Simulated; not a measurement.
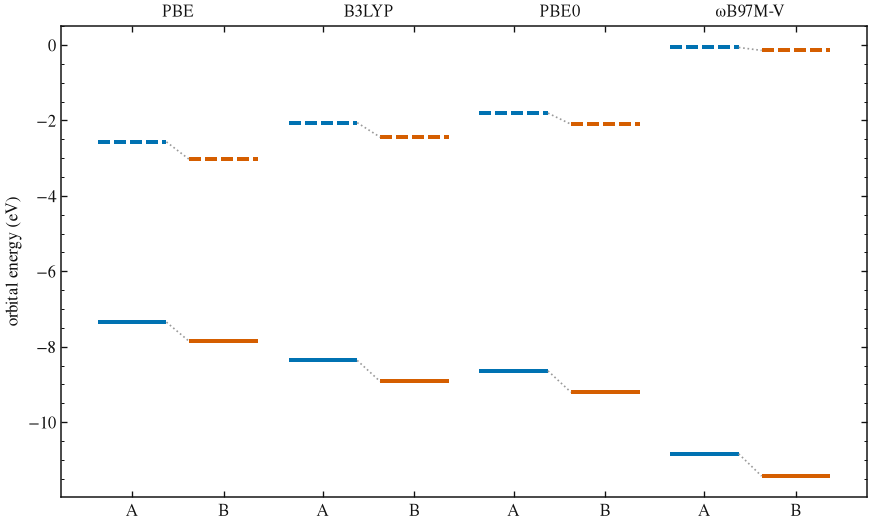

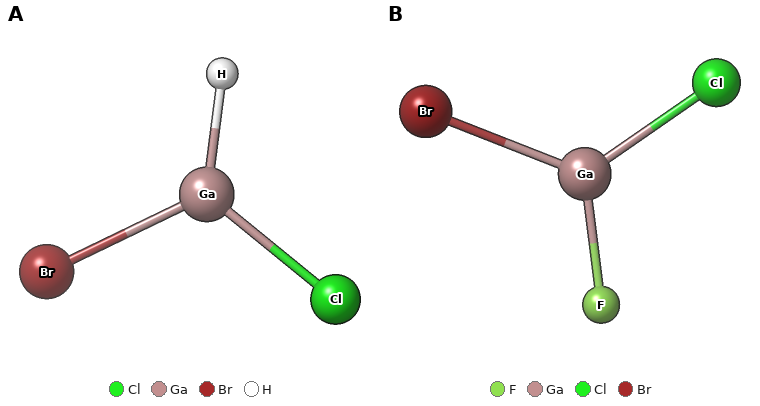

One change: A, GaHBrCl (SMILES [Cl][GaH][Br]), becomes B, GaBrClF (SMILES [F][Ga]([Cl])[Br]). H on Ga is replaced by F. HOMO (solid) and LUMO (dashed) computed in def2-TZVPP at PBE0-D4/def2-TZVP geometries, both minima by their frequencies, gas phase.

Q: What does the change do to HOMO and LUMO?

A: PBE: the HOMO falls by 0.51 eV, the LUMO falls by 0.47 eV, and the separation goes from 4.78 to 4.83 eV. B3LYP: the HOMO falls by 0.56 eV, the LUMO falls by 0.38 eV, and the separation goes from 6.30 to 6.48 eV. PBE0: the HOMO falls by 0.57 eV, the LUMO falls by 0.29 eV, and the separation goes from 6.83 to 7.11 eV. ωB97M-V: the HOMO falls by 0.59 eV, the LUMO falls by 0.08 eV, and the separation goes from 10.78 to 11.29 eV.

Q: Do the functionals agree on the effect?

A: They agree on the direction for both levels; the HOMO shift lies between −0.59 and −0.51 eV and the LUMO shift between −0.47 and −0.08 eV, while the separations themselves differ by up to 6.5 eV between functionals.
